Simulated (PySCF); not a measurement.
# H2O: NMR shifts at several levels of theory

Aim: compute the NMR shifts of H2O (`O`) at several levels, and see how far they spread and what each costs.

The runs use PySCF 2.14.0, with density-fitted response routines of our own; the level of theory stands in each step. All values are computed, except where a source is named. Atoms count from 0, in the outputs and in this text.

## Step 1: The molecule as given

3 atoms, charge 0, multiplicity 1; geometry from: GFN2-xTB.

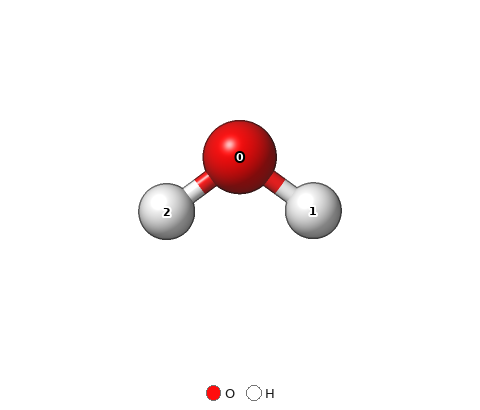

As it starts; oxygen red, hydrogen white, atoms numbered; sticks join atoms by distance.

## Step 2: NMR shieldings: X3LYP/pcSseg-1

What the job is given:

```
{"job": {"kind": "nmr", "xc": "X3LYP", "basis": "pcSseg-1", "pop": false}, "charge": 0, "multiplicity": 1}
O      0.004291     0.378521    -0.002555
H     -0.768585    -0.189524    -0.011120
H      0.775774    -0.191535     0.001121
```

With the program's defaults for keys left out, this is: GIAO X3LYP/pcSseg-1 NMR shielding, non-relativistic, gas phase.

Started as:

```
OMP_NUM_THREADS=1 python probes_run.py task.json out
```

The driver reads the jobs from task.json and runs them one after another.

The log of the run:

```text
coarse grid: 2328 points
cycle   1  E = -76.2870654487  dE =  1.518e-02  |g| = 6.994e-01  |ddm| = 1.209e+00
cycle   2  E = -76.2064062664  dE =  8.066e-02  |g| = 9.795e-01  |ddm| = 8.324e-01
cycle   3  E = -76.3712016548  dE = -1.648e-01  |g| = 2.617e-02  |ddm| = 5.057e-01
cycle   4  E = -76.3713179463  dE = -1.163e-04  |g| = 3.491e-03  |ddm| = 1.288e-02
cycle   5  E = -76.3713196925  dE = -1.746e-06  |g| = 4.426e-04  |ddm| = 1.559e-03
final grid: 21952 points
cycle   6  E = -76.3868579602  dE = -7.627e-06  |g| = 1.106e-03  |ddm| = 5.544e-03
cycle   7  E = -76.3868578424  dE =  1.178e-07  |g| = 1.439e-03  |ddm| = 1.127e-03
cycle   8  E = -76.3868581745  dE = -3.321e-07  |g| = 6.613e-05  |ddm| = 6.843e-04
cycle   9  E = -76.3868581752  dE = -7.204e-10  |g| = 5.253e-06  |ddm| = 3.528e-05
converged SCF energy = -76.3868581752

GIAO shielding tensors (ppm)
atom      isotropic    diamagn.    paramagn.     s11        s22        s33       span
  0 O      336.696     383.639     -46.943    312.441    342.770    354.877     42.436
  1 H       30.918      30.824       0.094     23.753     25.216     43.784     20.031
  2 H       30.916      30.819       0.097     23.752     25.216     43.782     20.029
```

Wall time 0.5 s (1 thread, shared host).

The references, computed at this level on geometries of the same kind, shield at (ppm): 1H TMS 31.81, 17O H2O 336.7. Their shielding less the atom's gives the shift. The references are single molecules in the gas phase, so shifts against H2O, NH3, PH3, H3PO4 or CFCl3 are not on the usual liquid scales and can be off by tens of ppm. This molecule is itself the reference for 17O, where its shift is zero by definition. Atoms listed in one row are averaged.

```csv
atoms,environment,σ (ppm),δ (ppm)
"H1, H2",hydrogen on an oxygen,30.92,0.89
O0,oxygen bonded to 2 H,336.7,0.0
```

## Step 3: Shielding tensors: PW91/pcSseg-1

What the job is given:

```
{"job": {"kind": "nmr", "xc": "PW91", "basis": "pcSseg-1", "pop": false}, "charge": 0, "multiplicity": 1}
O      0.004291     0.378521    -0.002555
H     -0.768585    -0.189524    -0.011120
H      0.775774    -0.191535     0.001121
```

Level: GIAO PW91/pcSseg-1 NMR shielding, non-relativistic, gas phase.

The log of the run:

```text
coarse grid: 2328 points
cycle   1  E = -76.2594801008  dE =  6.811e-02  |g| = 7.938e-01  |ddm| = 1.227e+00
cycle   2  E = -76.0287586199  dE =  2.307e-01  |g| = 1.363e+00  |ddm| = 1.145e+00
cycle   3  E = -76.3670919267  dE = -3.383e-01  |g| = 4.284e-02  |ddm| = 7.999e-01
cycle   4  E = -76.3674650984  dE = -3.732e-04  |g| = 6.984e-03  |ddm| = 2.979e-02
cycle   5  E = -76.3674725164  dE = -7.418e-06  |g| = 1.204e-03  |ddm| = 3.825e-03
final grid: 21952 points
cycle   6  E = -76.3877174344  dE = -1.401e-05  |g| = 3.145e-03  |ddm| = 9.074e-03
cycle   7  E = -76.3877151517  dE =  2.283e-06  |g| = 4.845e-03  |ddm| = 3.774e-03
cycle   8  E = -76.3877188747  dE = -3.723e-06  |g| = 3.970e-04  |ddm| = 2.454e-03
cycle   9  E = -76.3877189043  dE = -2.963e-08  |g| = 3.160e-06  |ddm| = 2.266e-04
cycle  10  E = -76.3877189043  dE = -1.364e-12  |g| = 1.265e-06  |ddm| = 2.658e-06
converged SCF energy = -76.3877189043

GIAO shielding tensors (ppm)
atom      isotropic    diamagn.    paramagn.     s11        s22        s33       span
  0 O      336.137     383.236     -47.099    310.925    344.358    353.128     42.203
  1 H       31.135      30.933       0.201     24.053     25.589     43.763     19.710
  2 H       31.134      30.929       0.205     24.052     25.589     43.761     19.709
```

Wall time 0.3 s (1 thread, shared host).

In short: δ O0 0.0, H1 0.52 ppm (means over like atoms).

## Step 4: NMR shieldings: HF/STO-3G

What the job is given:

```
{"job": {"kind": "nmr", "xc": "HF", "basis": "STO-3G", "pop": false}, "charge": 0, "multiplicity": 1}
O      0.004291     0.378521    -0.002555
H     -0.768585    -0.189524    -0.011120
H      0.775774    -0.191535     0.001121
```

Method: GIAO HF/STO-3G NMR shielding, non-relativistic, gas phase.

The log of the run:

```text
final grid: 21952 points
cycle   1  E = -74.9126992188  dE = -8.183e-02  |g| = 3.676e-01  |ddm| = 1.694e+00
cycle   2  E = -74.9616245933  dE = -4.893e-02  |g| = 4.140e-02  |ddm| = 5.516e-01
cycle   3  E = -74.9621074257  dE = -4.828e-04  |g| = 8.349e-03  |ddm| = 4.311e-02
cycle   4  E = -74.9621342512  dE = -2.683e-05  |g| = 2.103e-04  |ddm| = 1.571e-02
cycle   5  E = -74.9621342821  dE = -3.091e-08  |g| = 3.764e-05  |ddm| = 6.173e-04
cycle   6  E = -74.9621342832  dE = -1.043e-09  |g| = 1.908e-06  |ddm| = 1.292e-04
cycle   7  E = -74.9621342832  dE = -2.544e-12  |g| = 1.137e-09  |ddm| = 6.563e-06
converged SCF energy = -74.9621342832

GIAO shielding tensors (ppm)
atom      isotropic    diamagn.    paramagn.     s11        s22        s33       span
  0 O      364.549     377.647     -13.098    360.943    366.125    366.581      5.638
  1 H       33.524      30.553       2.971     27.004     30.011     43.558     16.554
  2 H       33.524      30.552       2.972     27.004     30.011     43.557     16.552
```

Wall time 0.1 s (1 thread, shared host).

In short: δ O0 0.0, H1 0.03 ppm (means over like atoms).

## Step 5: NMR shieldings: LDA/STO-3G

What the job is given:

```
{"job": {"kind": "nmr", "xc": "LDA", "basis": "STO-3G", "pop": false}, "charge": 0, "multiplicity": 1}
O      0.004291     0.378521    -0.002555
H     -0.768585    -0.189524    -0.011120
H      0.775774    -0.191535     0.001121
```

Method: GIAO LDA/STO-3G NMR shielding, non-relativistic, gas phase.

The log of the run:

```text
coarse grid: 2328 points
cycle   1  E = -74.6702484302  dE =  1.371e-01  |g| = 4.886e-01  |ddm| = 1.673e+00
cycle   2  E = -74.6674011765  dE =  2.847e-03  |g| = 5.046e-01  |ddm| = 1.408e+00
cycle   3  E = -74.7518701853  dE = -8.447e-02  |g| = 8.139e-03  |ddm| = 7.633e-01
cycle   4  E = -74.7518963881  dE = -2.620e-05  |g| = 1.243e-04  |ddm| = 1.697e-02
cycle   5  E = -74.7518963942  dE = -6.114e-09  |g| = 1.414e-05  |ddm| = 2.096e-04
final grid: 21952 points
cycle   6  E = -74.7314470351  dE = -3.112e-06  |g| = 2.016e-03  |ddm| = 7.315e-03
cycle   7  E = -74.7314470137  dE =  2.140e-08  |g| = 1.987e-03  |ddm| = 5.111e-03
cycle   8  E = -74.7314482725  dE = -1.259e-06  |g| = 3.487e-05  |ddm| = 2.751e-03
cycle   9  E = -74.7314482729  dE = -4.634e-10  |g| = 5.927e-07  |ddm| = 6.379e-05
converged SCF energy = -74.7314482729

GIAO shielding tensors (ppm)
atom      isotropic    diamagn.    paramagn.     s11        s22        s33       span
  0 O      341.255     377.634     -36.380    337.311    342.937    343.515      6.204
  1 H       33.635      30.296       3.339     27.282     30.984     42.640     15.358
  2 H       33.635      30.296       3.340     27.282     30.985     42.639     15.357
```

Run time: 0.1 s. Hardware: 1 thread, shared host.

Key values: δ O0 0.0, H1 -0.95 ppm (means over like atoms).

## Step 6: Shielding tensors: PBE/STO-3G

What the job is given:

```
{"job": {"kind": "nmr", "xc": "PBE", "basis": "STO-3G", "pop": false}, "charge": 0, "multiplicity": 1}
O      0.004291     0.378521    -0.002555
H     -0.768585    -0.189524    -0.011120
H      0.775774    -0.191535     0.001121
```

Level: GIAO PBE/STO-3G NMR shielding, non-relativistic, gas phase.

The log of the run:

```text
coarse grid: 2328 points
cycle   1  E = -75.1629149797  dE =  1.344e-01  |g| = 4.758e-01  |ddm| = 1.674e+00
cycle   2  E = -75.1617135605  dE =  1.201e-03  |g| = 4.865e-01  |ddm| = 1.385e+00
cycle   3  E = -75.2411209068  dE = -7.941e-02  |g| = 8.637e-03  |ddm| = 7.474e-01
cycle   4  E = -75.2411492621  dE = -2.836e-05  |g| = 7.010e-05  |ddm| = 1.673e-02
cycle   5  E = -75.2411492642  dE = -2.170e-09  |g| = 9.275e-06  |ddm| = 1.330e-04
final grid: 21952 points
cycle   6  E = -75.2248315605  dE = -3.890e-06  |g| = 4.528e-04  |ddm| = 9.264e-03
cycle   7  E = -75.2248315958  dE = -3.527e-08  |g| = 4.121e-04  |ddm| = 1.643e-03
cycle   8  E = -75.2248316527  dE = -5.688e-08  |g| = 3.027e-05  |ddm| = 6.337e-04
cycle   9  E = -75.2248316529  dE = -2.724e-10  |g| = 5.869e-07  |ddm| = 3.510e-05
converged SCF energy = -75.2248316529

GIAO shielding tensors (ppm)
atom      isotropic    diamagn.    paramagn.     s11        s22        s33       span
  0 O      333.426     377.066     -43.640    328.778    335.727    335.773      6.995
  1 H       33.911      30.433       3.479     27.663     31.517     42.554     14.890
  2 H       33.911      30.432       3.479     27.663     31.517     42.553     14.889
```

It took 0.1 s on 1 thread, shared host.

This run: δ O0 0.0, H1 -0.96 ppm (means over like atoms).

## Step 7: Shielding tensors: BLYP/STO-3G

What the job is given:

```
{"job": {"kind": "nmr", "xc": "BLYP", "basis": "STO-3G", "pop": false}, "charge": 0, "multiplicity": 1}
O      0.004291     0.378521    -0.002555
H     -0.768585    -0.189524    -0.011120
H      0.775774    -0.191535     0.001121
```

Level: GIAO BLYP/STO-3G NMR shielding, non-relativistic, gas phase.

The log of the run:

```text
coarse grid: 2328 points
cycle   1  E = -75.2148203166  dE =  1.377e-01  |g| = 4.778e-01  |ddm| = 1.674e+00
cycle   2  E = -75.2141791195  dE =  6.412e-04  |g| = 4.857e-01  |ddm| = 1.404e+00
cycle   3  E = -75.2944236472  dE = -8.024e-02  |g| = 8.592e-03  |ddm| = 7.581e-01
cycle   4  E = -75.2944514524  dE = -2.781e-05  |g| = 5.945e-05  |ddm| = 1.632e-02
cycle   5  E = -75.2944514540  dE = -1.651e-09  |g| = 1.679e-06  |ddm| = 1.484e-04
final grid: 21952 points
cycle   6  E = -75.2767745959  dE = -3.906e-06  |g| = 1.453e-03  |ddm| = 8.005e-03
cycle   7  E = -75.2767746234  dE = -2.755e-08  |g| = 1.378e-03  |ddm| = 3.573e-03
cycle   8  E = -75.2767752398  dE = -6.164e-07  |g| = 4.214e-05  |ddm| = 1.973e-03
cycle   9  E = -75.2767752405  dE = -6.785e-10  |g| = 5.247e-07  |ddm| = 7.724e-05
converged SCF energy = -75.2767752405

GIAO shielding tensors (ppm)
atom      isotropic    diamagn.    paramagn.     s11        s22        s33       span
  0 O      330.340     376.887     -46.547    325.882    331.865    333.272      7.390
  1 H       34.030      30.513       3.518     27.804     31.759     42.526     14.722
  2 H       34.030      30.512       3.518     27.804     31.760     42.525     14.721
```

Wall time 0.1 s (1 thread, shared host).

Key values: δ O0 0.0, H1 -0.93 ppm (means over like atoms).

(Part 1 of 2 ends here.)
